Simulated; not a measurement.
```sh
dft run in.yaml --threads 2 --pin off --events-out ev --progress --plain --max-ram 4352MiB
```

```yaml
crystal:
  periodic: [false, false, false]
  atoms:
    - {symbol: Li, position_ang: [-2.287028, 0.484899, -0.560600]}
    - {symbol: B, position_ang: [-0.676941, -0.744168, 0.110922]}
    - {symbol: Al, position_ang: [0.500228, 0.819671, 0.092141]}
    - {symbol: H, position_ang: [-1.006858, -1.218586, -0.962459]}
    - {symbol: H, position_ang: [1.787249, 1.743764, 0.235643]}
    - {symbol: H, position_ang: [-1.512674, -0.812483, 0.995789]}
basis:
  gaussian: {orbitals: def2-TZVPP}
hamiltonian: {xc: r2scan, dispersion: d4}
```

Describe the molecule in this file.

It has 6 atoms: 1 aluminium, 1 boron, 3 hydrogen and 1 lithium (AlBH₃Li). The point group is Cs.

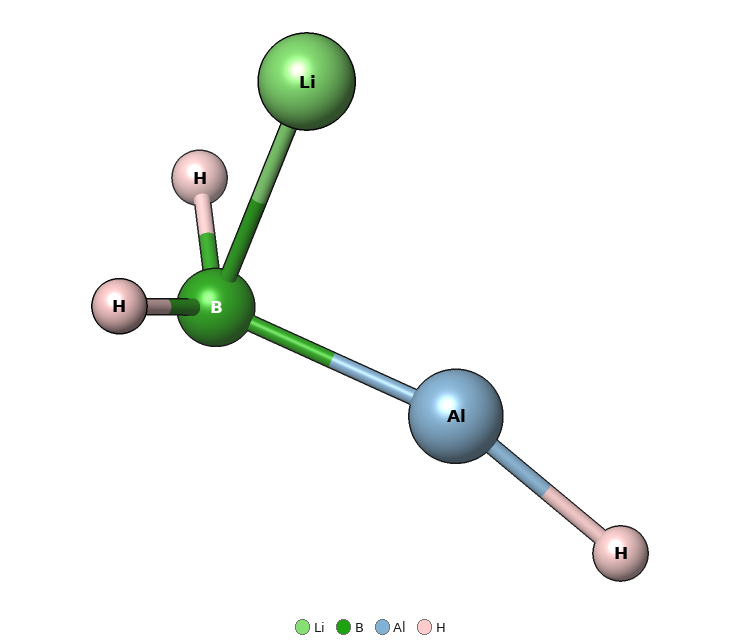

Cost: the r2SCAN-D4/def2-TZVPP run behind this (6 atoms in its input) took 2.4 s (wall time) on 2 threads of Arm Neoverse V1. The host was shared, so the time is rough. The program was a development build.
